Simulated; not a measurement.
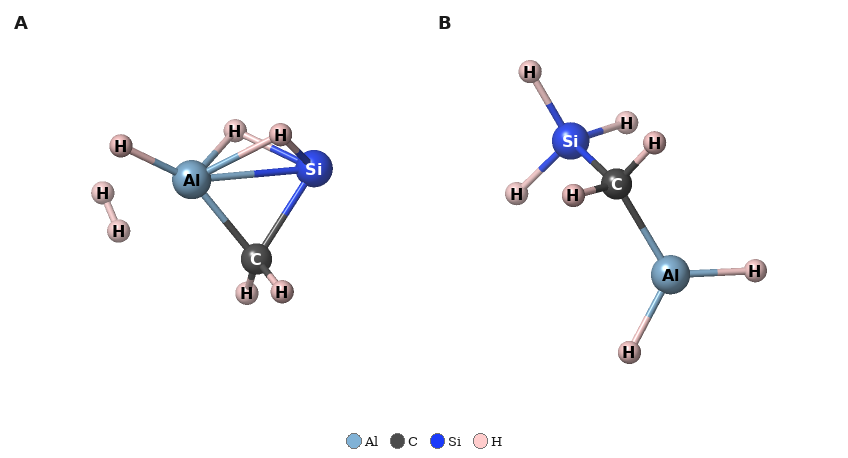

2 stationary structures of one formula. Geometries: PBE0-D4/def2-TZVP. Electronic energies: RHF-CCSD(T) (frozen core)/def2-TZVPP, without zero-point energy. No frequency run is at hand to confirm each as a minimum. Each is one conformer, not always the lowest.

**Which is lowest in energy, and by how much?**

B is lowest; A lies 43.4 kcal/mol above it.

Time and hardware: of two timed runs behind this (CCSD(T)/def2-TZVPP), the shorter needed 42 s of wall time and the longer 45 s, on 2 threads of Arm Neoverse V2. Shared hosts; development build.
